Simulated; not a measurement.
# CH5ClSi2: molecular dynamics (part 1 of 4)

The run: molecular dynamics of CH5ClSi2. Method and program: RKS BHLYP/def2-SVP.

It belongs to a series of runs on one base structure; here: dynamics from the highest image of the converged band.

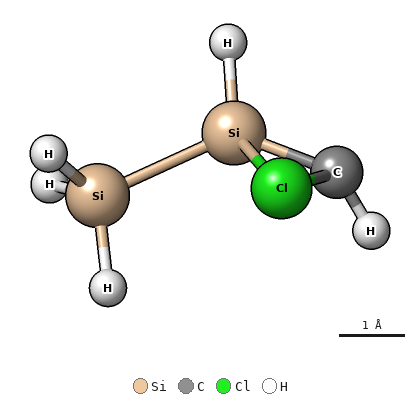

*The input geometry (ball-and-stick view, seen at a tilt).*

Bond lengths as drawn: Cl–Si 2.38 Å, C–Cl 1.95 Å, C–H 1.08 Å, C–Si 1.75 Å, H–Si 1.48 Å and Si–Si 2.36 Å.

**Summary**

- outcome: finished
- mean temperature over the second half: 493 K
- trajectory: 200 steps, 100 fs
- ensemble: nve
- temperature in the input: 300.0 K
- time step: 0.5 fs
- potential energy (last step): −29382.4029 eV
- mean-field energy (last step): −29382.4029 eV
- largest force (length of the vector) (last step): 0.984 eV/Å
- hardware: 2 threads of Intel Xeon (Sapphire Rapids), 16 GiB of memory available, shared host
- wall time: 5.1 min (CPU time 9.9 min)
- peak memory: 0.2 GiB

**Notes**

So short a trajectory is not equilibrated.

**Input file**
```yaml
crystal:
  periodic: [false, false, false]
  atoms:
    - { symbol: Si, position_ang: [-0.206184, 0.693777, -1.374479] }
    - { symbol: Si, position_ang: [0.771333, -0.241877, 0.553472] }
    - { symbol: C, position_ang: [0.107589, -1.290839, 1.792329] }
    - { symbol: Cl, position_ang: [-1.184368, 0.17207, 1.849462] }
    - { symbol: H, position_ang: [0.69935, 0.442503, -2.523997] }
    - { symbol: H, position_ang: [-0.383849, 2.158202, -1.228513] }
    - { symbol: H, position_ang: [-1.510393, 0.041161, -1.619394] }
    - { symbol: H, position_ang: [2.159248, 0.242944, 0.760958] }
    - { symbol: H, position_ang: [-0.452735, -2.21794, 1.79015] }
basis:
  gaussian: { orbitals: def2-SVP }
hamiltonian:
  xc: { name: BHLYP }
md:
  timestep: 0.5
  n_steps: 200
  ensemble: nve
  temperature: 300.0
  initial_velocities: maxwell_boltzmann
  seed: 12753
```

Run as:
```bash
dft run input.yaml --threads 2 --pin off --max-ram 3072MiB --backend cpu --events-out ev --progress --plain --runs-dir out
```

**Log**
```
Engine: dft, x86_64-unknown-linux-gnu
Functional definition: BHLYP
  parameter a = 0.5
  exchange = (1 - a)*b88_x + a*exact_x
  correlation = lyp_c
961 factors; integrals over basis functions are off by at most 4.7e-4 eV
mean field evaluation 1: about -29379.3298 eV, gradient 3.2e1 eV
mean field evaluation 2: about -29376.0426 eV, gradient 4.4e1 eV
mean field evaluation 4: about -29382.1785 eV, gradient 1.1e0 eV
mean field evaluation 8: about -29382.2004 eV, gradient 4.5e-2 eV
mean field evaluation 16: about -29382.2004 eV, gradient 4.3e-5 eV
mean field -29382.20042015 eV, -1079.7759494696 hartree, gradient 4.3e-5 eV, S^2 0.000000; 0 other end points of the search recorded, 0 dependent functions left out
the calculation of the forces begins
reference -29382.20060433 eV, -1079.7759562384 hartree; 28, 28 occupied and 65, 65 virtual orbitals, 961 factors
md step     0: t =     0.00 fs  T =   300.0 K  F+E_penalty+E_count = -29382.20042015 eV  E_kin = 0.271446 eV  conserved = -29381.92897415 eV  (29 SCF iters)
these checks for a lower state are left out or cut short: starts, cluster_reference, orbital_swaps, neighbouring_geometries, increment
961 factors; integrals over basis functions are off by at most 4.8e-4 eV
mean field -29382.19803104 eV, -1079.7758616715 hartree, gradient 1.2e-5 eV, S^2 0.000000; 0 other end points of the search recorded, 0 dependent functions left out
the calculation of the forces begins
reference -29382.19821520 eV, -1079.7758684392 hartree; 28, 28 occupied and 65, 65 virtual orbitals, 961 factors
md step     1: t =     0.50 fs  T =   297.4 K  F+E_penalty+E_count = -29382.19803104 eV  E_kin = 0.269086 eV  conserved = -29381.92894529 eV  (28 SCF iters)
[... from here on the SCF iterations and repeated set-up lines of each step are left out, up to the last step ...]
md step     2: t =     1.00 fs  T =   289.7 K  F+E_penalty+E_count = -29382.19100415 eV  E_kin = 0.262131 eV  conserved = -29381.92887318 eV  (28 SCF iters)
md step     3: t =     1.50 fs  T =   278.2 K  F+E_penalty+E_count = -29382.18046192 eV  E_kin = 0.251688 eV  conserved = -29381.92877354 eV  (27 SCF iters)
md step     4: t =     2.00 fs  T =   264.5 K  F+E_penalty+E_count = -29382.16796684 eV  E_kin = 0.239300 eV  conserved = -29381.92866728 eV  (27 SCF iters)
md step     5: t =     2.50 fs  T =   250.5 K  F+E_penalty+E_count = -29382.15520128 eV  E_kin = 0.226628 eV  conserved = -29381.92857364 eV  (27 SCF iters)
md step     6: t =     3.00 fs  T =   237.8 K  F+E_penalty+E_count = -29382.14365243 eV  E_kin = 0.215144 eV  conserved = -29381.92850807 eV  (27 SCF iters)
md step     7: t =     3.50 fs  T =   227.5 K  F+E_penalty+E_count = -29382.13436384 eV  E_kin = 0.205885 eV  conserved = -29381.92847916 eV  (27 SCF iters)
md step     8: t =     4.00 fs  T =   220.3 K  F+E_penalty+E_count = -29382.12780084 eV  E_kin = 0.199313 eV  conserved = -29381.92848741 eV  (27 SCF iters)
md step     9: t =     4.50 fs  T =   215.9 K  F+E_penalty+E_count = -29382.12384152 eV  E_kin = 0.195315 eV  conserved = -29381.92852653 eV  (27 SCF iters)
md step    10: t =     5.00 fs  T =   213.6 K  F+E_penalty+E_count = -29382.12187282 eV  E_kin = 0.193286 eV  conserved = -29381.92858643 eV  (27 SCF iters)
md step    11: t =     5.50 fs  T =   212.5 K  F+E_penalty+E_count = -29382.12095150 eV  E_kin = 0.192296 eV  conserved = -29381.92865523 eV  (27 SCF iters)
md step    12: t =     6.00 fs  T =   211.4 K  F+E_penalty+E_count = -29382.11999086 eV  E_kin = 0.191270 eV  conserved = -29381.92872112 eV  (26 SCF iters)
md step    13: t =     6.50 fs  T =   209.1 K  F+E_penalty+E_count = -29382.11794386 eV  E_kin = 0.189169 eV  conserved = -29381.92877480 eV  (26 SCF iters)
md step    14: t =     7.00 fs  T =   204.6 K  F+E_penalty+E_count = -29382.11396127 eV  E_kin = 0.185153 eV  conserved = -29381.92880856 eV  (26 SCF iters)
md step    15: t =     7.50 fs  T =   197.5 K  F+E_penalty+E_count = -29382.10752174 eV  E_kin = 0.178706 eV  conserved = -29381.92881599 eV  (27 SCF iters)
md step    16: t =     8.00 fs  T =   187.6 K  F+E_penalty+E_count = -29382.09852900 eV  E_kin = 0.169736 eV  conserved = -29381.92879325 eV  (27 SCF iters)
md step    17: t =     8.50 fs  T =   175.3 K  F+E_penalty+E_count = -29382.08736551 eV  E_kin = 0.158625 eV  conserved = -29381.92874064 eV  (27 SCF iters)
md step    18: t =     9.00 fs  T =   161.6 K  F+E_penalty+E_count = -29382.07488526 eV  E_kin = 0.146221 eV  conserved = -29381.92866384 eV  (27 SCF iters)
md step    19: t =     9.50 fs  T =   147.8 K  F+E_penalty+E_count = -29382.06232565 eV  E_kin = 0.133753 eV  conserved = -29381.92857253 eV  (27 SCF iters)
md step    20: t =    10.00 fs  T =   135.6 K  F+E_penalty+E_count = -29382.05113708 eV  E_kin = 0.122654 eV  conserved = -29381.92848314 eV  (27 SCF iters)
md step    21: t =    10.50 fs  T =   126.3 K  F+E_penalty+E_count = -29382.04273149 eV  E_kin = 0.114318 eV  conserved = -29381.92841363 eV  (29 SCF iters)
md step    22: t =    11.00 fs  T =   121.4 K  F+E_penalty+E_count = -29382.03820122 eV  E_kin = 0.109821 eV  conserved = -29381.92838016 eV  (27 SCF iters)
md step    23: t =    11.50 fs  T =   121.2 K  F+E_penalty+E_count = -29382.03806784 eV  E_kin = 0.109675 eV  conserved = -29381.92839253 eV  (28 SCF iters)
md step    24: t =    12.00 fs  T =   125.6 K  F+E_penalty+E_count = -29382.04213132 eV  E_kin = 0.113680 eV  conserved = -29381.92845083 eV  (27 SCF iters)
md step    25: t =    12.50 fs  T =   133.6 K  F+E_penalty+E_count = -29382.04946921 eV  E_kin = 0.120925 eV  conserved = -29381.92854427 eV  (27 SCF iters)
md step    26: t =    13.00 fs  T =   143.6 K  F+E_penalty+E_count = -29382.05860053 eV  E_kin = 0.129945 eV  conserved = -29381.92865507 eV  (27 SCF iters)
md step    27: t =    13.50 fs  T =   153.6 K  F+E_penalty+E_count = -29382.06777524 eV  E_kin = 0.139015 eV  conserved = -29381.92876023 eV  (28 SCF iters)
md step    28: t =    14.00 fs  T =   161.9 K  F+E_penalty+E_count = -29382.07533073 eV  E_kin = 0.146492 eV  conserved = -29381.92883872 eV  (28 SCF iters)
md step    29: t =    14.50 fs  T =   167.0 K  F+E_penalty+E_count = -29382.08002516 eV  E_kin = 0.151150 eV  conserved = -29381.92887500 eV  (28 SCF iters)
md step    30: t =    15.00 fs  T =   168.4 K  F+E_penalty+E_count = -29382.08127879 eV  E_kin = 0.152416 eV  conserved = -29381.92886328 eV  (28 SCF iters)
md step    31: t =    15.50 fs  T =   166.3 K  F+E_penalty+E_count = -29382.07926990 eV  E_kin = 0.150462 eV  conserved = -29381.92880747 eV  (28 SCF iters)
md step    32: t =    16.00 fs  T =   161.5 K  F+E_penalty+E_count = -29382.07487536 eV  E_kin = 0.146155 eV  conserved = -29381.92872082 eV  (28 SCF iters)
md step    33: t =    16.50 fs  T =   155.7 K  F+E_penalty+E_count = -29382.06947022 eV  E_kin = 0.140850 eV  conserved = -29381.92862064 eV  (27 SCF iters)
md step    34: t =    17.00 fs  T =   150.4 K  F+E_penalty+E_count = -29382.06464059 eV  E_kin = 0.136113 eV  conserved = -29381.92852767 eV  (27 SCF iters)
md step    35: t =    17.50 fs  T =   147.4 K  F+E_penalty+E_count = -29382.06186146 eV  E_kin = 0.133401 eV  conserved = -29381.92846043 eV  (27 SCF iters)
md step    36: t =    18.00 fs  T =   147.9 K  F+E_penalty+E_count = -29382.06220930 eV  E_kin = 0.133779 eV  conserved = -29381.92843006 eV  (27 SCF iters)
md step    37: t =    18.50 fs  T =   152.2 K  F+E_penalty+E_count = -29382.06617073 eV  E_kin = 0.137729 eV  conserved = -29381.92844137 eV  (27 SCF iters)
md step    38: t =    19.00 fs  T =   160.3 K  F+E_penalty+E_count = -29382.07357206 eV  E_kin = 0.145082 eV  conserved = -29381.92849003 eV  (27 SCF iters)
md step    39: t =    19.50 fs  T =   171.4 K  F+E_penalty+E_count = -29382.08364550 eV  E_kin = 0.155081 eV  conserved = -29381.92856498 eV  (28 SCF iters)
md step    40: t =    20.00 fs  T =   184.1 K  F+E_penalty+E_count = -29382.09520358 eV  E_kin = 0.166552 eV  conserved = -29381.92865110 eV  (28 SCF iters)
md step    41: t =    20.50 fs  T =   196.9 K  F+E_penalty+E_count = -29382.10687795 eV  E_kin = 0.178145 eV  conserved = -29381.92873280 eV  (28 SCF iters)
md step    42: t =    21.00 fs  T =   208.4 K  F+E_penalty+E_count = -29382.11736662 eV  E_kin = 0.188571 eV  conserved = -29381.92879599 eV  (28 SCF iters)
md step    43: t =    21.50 fs  T =   217.5 K  F+E_penalty+E_count = -29382.12564855 eV  E_kin = 0.196815 eV  conserved = -29381.92883351 eV  (29 SCF iters)
md step    44: t =    22.00 fs  T =   223.6 K  F+E_penalty+E_count = -29382.13112329 eV  E_kin = 0.202283 eV  conserved = -29381.92884017 eV  (28 SCF iters)
md step    45: t =    22.50 fs  T =   226.4 K  F+E_penalty+E_count = -29382.13368513 eV  E_kin = 0.204870 eV  conserved = -29381.92881548 eV  (27 SCF iters)
md step    46: t =    23.00 fs  T =   226.5 K  F+E_penalty+E_count = -29382.13372694 eV  E_kin = 0.204964 eV  conserved = -29381.92876292 eV  (27 SCF iters)
md step    47: t =    23.50 fs  T =   224.8 K  F+E_penalty+E_count = -29382.13208527 eV  E_kin = 0.203396 eV  conserved = -29381.92868940 eV  (27 SCF iters)
md step    48: t =    24.00 fs  T =   222.5 K  F+E_penalty+E_count = -29382.12992950 eV  E_kin = 0.201325 eV  conserved = -29381.92860478 eV  (27 SCF iters)
md step    49: t =    24.50 fs  T =   221.1 K  F+E_penalty+E_count = -29382.12859550 eV  E_kin = 0.200073 eV  conserved = -29381.92852300 eV  (29 SCF iters)
md step    50: t =    25.00 fs  T =   222.0 K  F+E_penalty+E_count = -29382.12936630 eV  E_kin = 0.200907 eV  conserved = -29381.92845971 eV  (28 SCF iters)
md step    51: t =    25.50 fs  T =   226.3 K  F+E_penalty+E_count = -29382.13323012 eV  E_kin = 0.204801 eV  conserved = -29381.92842870 eV  (29 SCF iters)
md step    52: t =    26.00 fs  T =   234.6 K  F+E_penalty+E_count = -29382.14066715 eV  E_kin = 0.212229 eV  conserved = -29381.92843814 eV  (29 SCF iters)
md step    53: t =    26.50 fs  T =   246.5 K  F+E_penalty+E_count = -29382.15152392 eV  E_kin = 0.223036 eV  conserved = -29381.92848787 eV  (29 SCF iters)
md step    54: t =    27.00 fs  T =   261.3 K  F+E_penalty+E_count = -29382.16501742 eV  E_kin = 0.236449 eV  conserved = -29381.92856876 eV  (29 SCF iters)
md step    55: t =    27.50 fs  T =   277.6 K  F+E_penalty+E_count = -29382.17987554 eV  E_kin = 0.251211 eV  conserved = -29381.92866469 eV  (28 SCF iters)
md step    56: t =    28.00 fs  T =   293.8 K  F+E_penalty+E_count = -29382.19458283 eV  E_kin = 0.265825 eV  conserved = -29381.92875808 eV  (28 SCF iters)
md step    57: t =    28.50 fs  T =   308.2 K  F+E_penalty+E_count = -29382.20766765 eV  E_kin = 0.278836 eV  conserved = -29381.92883123 eV  (28 SCF iters)
md step    58: t =    29.00 fs  T =   319.5 K  F+E_penalty+E_count = -29382.21797742 eV  E_kin = 0.289107 eV  conserved = -29381.92887086 eV  (28 SCF iters)
md step    59: t =    29.50 fs  T =   327.2 K  F+E_penalty+E_count = -29382.22488625 eV  E_kin = 0.296016 eV  conserved = -29381.92887035 eV  (28 SCF iters)
md step    60: t =    30.00 fs  T =   331.1 K  F+E_penalty+E_count = -29382.22840279 eV  E_kin = 0.299573 eV  conserved = -29381.92883012 eV  (28 SCF iters)
md step    61: t =    30.50 fs  T =   332.0 K  F+E_penalty+E_count = -29382.22916455 eV  E_kin = 0.300406 eV  conserved = -29381.92875844 eV  (27 SCF iters)
md step    62: t =    31.00 fs  T =   331.2 K  F+E_penalty+E_count = -29382.22831396 eV  E_kin = 0.299646 eV  conserved = -29381.92866823 eV  (28 SCF iters)
md step    63: t =    31.50 fs  T =   330.1 K  F+E_penalty+E_count = -29382.22728025 eV  E_kin = 0.298702 eV  conserved = -29381.92857821 eV  (28 SCF iters)
md step    64: t =    32.00 fs  T =   330.4 K  F+E_penalty+E_count = -29382.22749164 eV  E_kin = 0.298985 eV  conserved = -29381.92850704 eV  (31 SCF iters)
md step    65: t =    32.50 fs  T =   333.3 K  F+E_penalty+E_count = -29382.23008151 eV  E_kin = 0.301611 eV  conserved = -29381.92847036 eV  (29 SCF iters)
md step    66: t =    33.00 fs  T =   339.5 K  F+E_penalty+E_count = -29382.23564670 eV  E_kin = 0.307171 eV  conserved = -29381.92847541 eV  (29 SCF iters)
md step    67: t =    33.50 fs  T =   348.8 K  F+E_penalty+E_count = -29382.24412192 eV  E_kin = 0.315600 eV  conserved = -29381.92852179 eV  (29 SCF iters)
md step    68: t =    34.00 fs  T =   360.5 K  F+E_penalty+E_count = -29382.25479099 eV  E_kin = 0.326191 eV  conserved = -29381.92860009 eV  (28 SCF iters)
md step    69: t =    34.50 fs  T =   373.3 K  F+E_penalty+E_count = -29382.26643390 eV  E_kin = 0.337739 eV  conserved = -29381.92869526 eV  (28 SCF iters)
md step    70: t =    35.00 fs  T =   385.5 K  F+E_penalty+E_count = -29382.27756412 eV  E_kin = 0.348775 eV  conserved = -29381.92878956 eV  (27 SCF iters)
md step    71: t =    35.50 fs  T =   395.5 K  F+E_penalty+E_count = -29382.28670267 eV  E_kin = 0.357835 eV  conserved = -29381.92886762 eV  (28 SCF iters)
md step    72: t =    36.00 fs  T =   402.0 K  F+E_penalty+E_count = -29382.29262991 eV  E_kin = 0.363712 eV  conserved = -29381.92891769 eV  (28 SCF iters)
md step    73: t =    36.50 fs  T =   404.1 K  F+E_penalty+E_count = -29382.29458048 eV  E_kin = 0.365649 eV  conserved = -29381.92893170 eV  (28 SCF iters)
md step    74: t =    37.00 fs  T =   401.7 K  F+E_penalty+E_count = -29382.29236422 eV  E_kin = 0.363457 eV  conserved = -29381.92890742 eV  (28 SCF iters)
md step    75: t =    37.50 fs  T =   395.2 K  F+E_penalty+E_count = -29382.28639872 eV  E_kin = 0.357551 eV  conserved = -29381.92884780 eV  (28 SCF iters)
md step    76: t =    38.00 fs  T =   385.6 K  F+E_penalty+E_count = -29382.27765446 eV  E_kin = 0.348891 eV  conserved = -29381.92876299 eV  (29 SCF iters)
md step    77: t =    38.50 fs  T =   374.5 K  F+E_penalty+E_count = -29382.26750314 eV  E_kin = 0.338837 eV  conserved = -29381.92866564 eV  (29 SCF iters)
md step    78: t =    39.00 fs  T =   363.5 K  F+E_penalty+E_count = -29382.25749511 eV  E_kin = 0.328921 eV  conserved = -29381.92857406 eV  (29 SCF iters)
md step    79: t =    39.50 fs  T =   354.3 K  F+E_penalty+E_count = -29382.24907931 eV  E_kin = 0.320574 eV  conserved = -29381.92850552 eV  (29 SCF iters)
md step    80: t =    40.00 fs  T =   348.0 K  F+E_penalty+E_count = -29382.24333148 eV  E_kin = 0.314858 eV  conserved = -29381.92847342 eV  (29 SCF iters)
md step    81: t =    40.50 fs  T =   345.1 K  F+E_penalty+E_count = -29382.24074846 eV  E_kin = 0.312265 eV  conserved = -29381.92848324 eV  (29 SCF iters)
md step    82: t =    41.00 fs  T =   345.5 K  F+E_penalty+E_count = -29382.24116484 eV  E_kin = 0.312634 eV  conserved = -29381.92853102 eV  (29 SCF iters)
md step    83: t =    41.50 fs  T =   348.4 K  F+E_penalty+E_count = -29382.24381435 eV  E_kin = 0.315209 eV  conserved = -29381.92860495 eV  (29 SCF iters)
md step    84: t =    42.00 fs  T =   352.4 K  F+E_penalty+E_count = -29382.24751490 eV  E_kin = 0.318827 eV  conserved = -29381.92868809 eV  (29 SCF iters)
md step    85: t =    42.50 fs  T =   356.1 K  F+E_penalty+E_count = -29382.25092941 eV  E_kin = 0.322165 eV  conserved = -29381.92876432 eV  (29 SCF iters)
md step    86: t =    43.00 fs  T =   358.1 K  F+E_penalty+E_count = -29382.25283236 eV  E_kin = 0.324013 eV  conserved = -29381.92881907 eV  (31 SCF iters)
md step    87: t =    43.50 fs  T =   357.5 K  F+E_penalty+E_count = -29382.25233817 eV  E_kin = 0.323496 eV  conserved = -29381.92884262 eV  (29 SCF iters)
md step    88: t =    44.00 fs  T =   353.9 K  F+E_penalty+E_count = -29382.24905538 eV  E_kin = 0.320224 eV  conserved = -29381.92883123 eV  (29 SCF iters)
md step    89: t =    44.50 fs  T =   347.4 K  F+E_penalty+E_count = -29382.24315277 eV  E_kin = 0.314367 eV  conserved = -29381.92878604 eV  (29 SCF iters)
md step    90: t =    45.00 fs  T =   338.9 K  F+E_penalty+E_count = -29382.23533879 eV  E_kin = 0.306625 eV  conserved = -29381.92871359 eV  (29 SCF iters)
md step    91: t =    45.50 fs  T =   329.5 K  F+E_penalty+E_count = -29382.22675601 eV  E_kin = 0.298130 eV  conserved = -29381.92862619 eV  (29 SCF iters)
md step    92: t =    46.00 fs  T =   320.8 K  F+E_penalty+E_count = -29382.21879702 eV  E_kin = 0.290260 eV  conserved = -29381.92853722 eV  (29 SCF iters)
md step    93: t =    46.50 fs  T =   314.3 K  F+E_penalty+E_count = -29382.21287566 eV  E_kin = 0.284413 eV  conserved = -29381.92846269 eV  (29 SCF iters)
md step    94: t =    47.00 fs  T =   311.4 K  F+E_penalty+E_count = -29382.21017747 eV  E_kin = 0.281761 eV  conserved = -29381.92841625 eV  (29 SCF iters)
md step    95: t =    47.50 fs  T =   312.8 K  F+E_penalty+E_count = -29382.21144375 eV  E_kin = 0.283037 eV  conserved = -29381.92840680 eV  (29 SCF iters)
md step    96: t =    48.00 fs  T =   318.7 K  F+E_penalty+E_count = -29382.21683002 eV  E_kin = 0.288393 eV  conserved = -29381.92843662 eV  (29 SCF iters)
md step    97: t =    48.50 fs  T =   328.6 K  F+E_penalty+E_count = -29382.22586874 eV  E_kin = 0.297368 eV  conserved = -29381.92850102 eV  (29 SCF iters)
md step    98: t =    49.00 fs  T =   341.5 K  F+E_penalty+E_count = -29382.23754351 eV  E_kin = 0.308954 eV  conserved = -29381.92858915 eV  (29 SCF iters)
md step    99: t =    49.50 fs  T =   355.6 K  F+E_penalty+E_count = -29382.25046007 eV  E_kin = 0.321774 eV  conserved = -29381.92868559 eV  (29 SCF iters)
md step   100: t =    50.00 fs  T =   369.5 K  F+E_penalty+E_count = -29382.26308632 eV  E_kin = 0.334312 eV  conserved = -29381.92877474 eV  (29 SCF iters)
md step   101: t =    50.50 fs  T =   381.5 K  F+E_penalty+E_count = -29382.27401509 eV  E_kin = 0.345175 eV  conserved = -29381.92884007 eV  (29 SCF iters)
md step   102: t =    51.00 fs  T =   390.5 K  F+E_penalty+E_count = -29382.28221872 eV  E_kin = 0.353350 eV  conserved = -29381.92886919 eV  (29 SCF iters)
md step   103: t =    51.50 fs  T =   396.1 K  F+E_penalty+E_count = -29382.28724524 eV  E_kin = 0.358390 eV  conserved = -29381.92885557 eV  (29 SCF iters)
md step   104: t =    52.00 fs  T =   398.4 K  F+E_penalty+E_count = -29382.28931994 eV  E_kin = 0.360519 eV  conserved = -29381.92880058 eV  (29 SCF iters)
```
